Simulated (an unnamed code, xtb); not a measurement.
Ligand exchange: CH2BrF + C2H6OSi → CH3FO + C2H5BrSi

Species: CH2BrF (bromofluoromethane) `FCBr`, singlet; C2H6OSi `C=C[SiH2]O`, singlet; CH3FO `OCF`, singlet; C2H5BrSi `C=C[SiH2]Br`, singlet. The partners trade Br for OH: C–Br and Si–OH bonds give way to C–OH and Si–Br.

Shapes, held fixed at every level: PBE0-D4/def2-TZVP. Flexible molecules stand in one conformer, not always the lowest. Programs: unnamed code, xtb 6.7.1. The zero-point and thermal change to 298 K, harmonic and unscaled (PBE0-D4/def2-TZVP), is +4.7 kJ/mol.

```csv
level,kind,ΔH(298 K) (kJ/mol),less CCSD(T)/def2-TZVPP
GFN0-xTB,semi-empirical,-82.9,-73.1
HF/def2-SVP,Hartree–Fock,-43.6,-33.8
PBE-D4/def2-TZVPP,GGA,-14.8,-5.0
r2SCAN-D4/def2-TZVPP,meta-GGA,-11.5,-1.7
B3LYP-D4/def2-TZVPP,global hybrid,-9.1,+0.7
PBE0-D4/def2-TZVPP,global hybrid,-18.7,-8.9
MP2/def2-SVP,perturbation theory,-35.0,-25.2
CCSD/def2-TZVPP,coupled cluster or CI,-10.7,-0.9
CCSD(T)/def2-TZVPP,coupled cluster or CI,-9.8,0.0
```

The highest level, CCSD(T)/def2-TZVPP, gives ΔH(298 K) = -9.8 kJ/mol; the levels span -82.9 to -9.1. GFN0-xTB strays far from the other rows. The column of differences is taken from that level and isn't an error. No measured value is set beside it here. Relativity is left out for Br. Outer-core shells of Br are correlated, in sets that cover them unevenly.

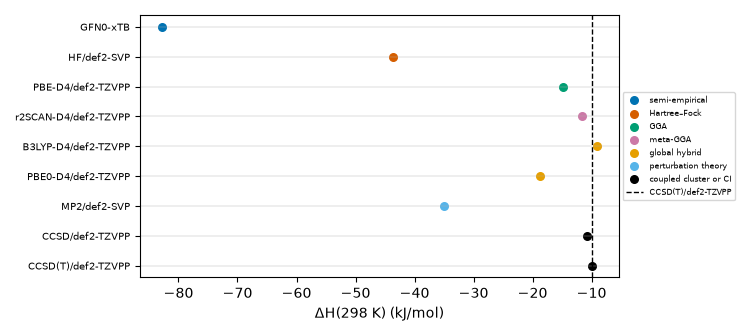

The values of the table, level by level.

Run times: PBE0-D4/def2-TZVP vibrational analysis in the unnamed code (4 runs, 5 to 10 atoms), 14 s to 4 min each on 2 to 4 threads. Some hosts were shared, so the times are rough. The unnamed code was a development build.
